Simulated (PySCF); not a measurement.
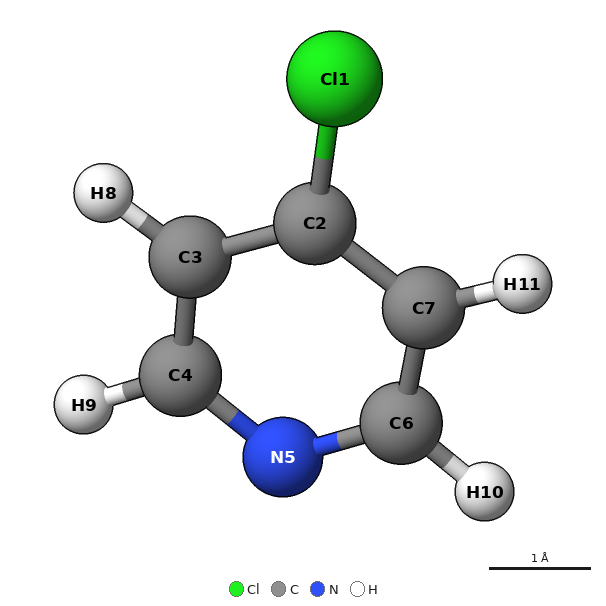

Orthographic view with a scale bar. The computed structure is the end point of a PBE0-D3(BJ)/def2-SVP optimisation. No frequency run is at hand to confirm it as a minimum.

Reconstruct the coordinates (Å) as seen: x to the right, y up, z towards the viewer, origin at the mean of the atomic positions.

```xyz
11
C5H4ClN
Cl   0.33   2.39   1.52
C    0.13   0.94   0.60
C   -1.12   0.61   0.08
C   -1.21  -0.57  -0.66
N   -0.19  -1.39  -0.89
C    0.99  -1.05  -0.38
C    1.21   0.10   0.37
H   -1.98   1.25   0.24
H   -2.18  -0.87  -1.08
H    1.82  -1.74  -0.58
H    2.20   0.34   0.77
```

Time and hardware: the PBE0-D3(BJ)/def2-SVP geometry optimisation behind this (11 atoms in its input) took 19 s of wall time on one thread (processor not recorded).
